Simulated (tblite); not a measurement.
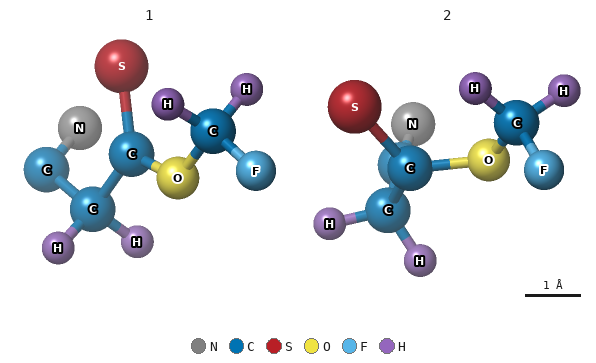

Two geometries of C$_{4}$H$_{4}$FNOS (charge −1, multiplicity 2), drawn at one scale. One is the start of a relaxation, the other its converged end. A ball-and-stick model, seen from a free direction.

Level of theory: GFN2-xTB geometry optimisation, gas phase in tblite 0.8.0. 

Q: Which geometry has the lower energy?

A: Structure 2 is the relaxed one. After 107 geometry steps the energy has fallen by 61.6 kcal/mol. The largest move after the best rigid fit is that of the S atom, 1.98 Å. Largest moves by element: S 1.98 Å, C 1.03 Å, H 0.78 Å, N 0.65 Å, O 0.64 Å, F 0.33 Å. Near-neighbour distances that change, for instance: C–N 1.286 → 1.153 Å, C–O 1.415 → 1.341 Å, C–C 1.504 → 1.439 Å, C–O 1.385 → 1.444 Å. Among the angles between lasting bonds that change: N–C–C 117.0° → 174.2°, C–C–O 118.5° → 109.6°, C–O–C 124.1° → 116.3°. Among other motions, groups turn about C–O by about 85°.

The GFN2-xTB geometry optimisation behind this (12 atoms in its input) took 0.65 s of wall time on one thread of Arm Neoverse V1, with a peak memory of 0.18 GiB. The host was shared with other jobs, which can slow a run.
